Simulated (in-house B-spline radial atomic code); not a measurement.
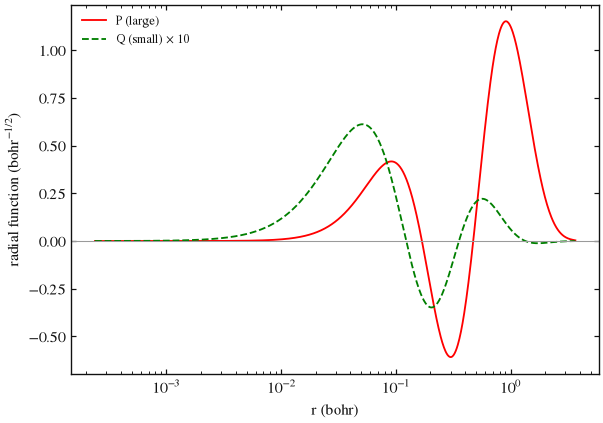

System: the polonium ion Po⁸⁺, configuration 2s2 2p6 3s2 3p6 3d10 4s2 4p6 4d10 4f14 5s2 5p6 5d10. Level of theory: Dirac-Hartree-Fock, average of configuration, Fermi nucleus, basis-set limit. Computed with an in-house B-spline radial code.

The plot shows the large and small radial components of the 5d3/2 spinor.

Q: What does the plot show?

Answer: The spinor has κ = 2: the large component has l = 2 and 2 radial nodes (r = 0.168 and 0.471 bohr), the small one has l = 1. The small component carries 0.051 % of the norm; ⟨r⟩ = 1.02 bohr and the eigenvalue is −160.2 eV.

The run behind this took 1.4 s (wall time) on one thread (processor not recorded).
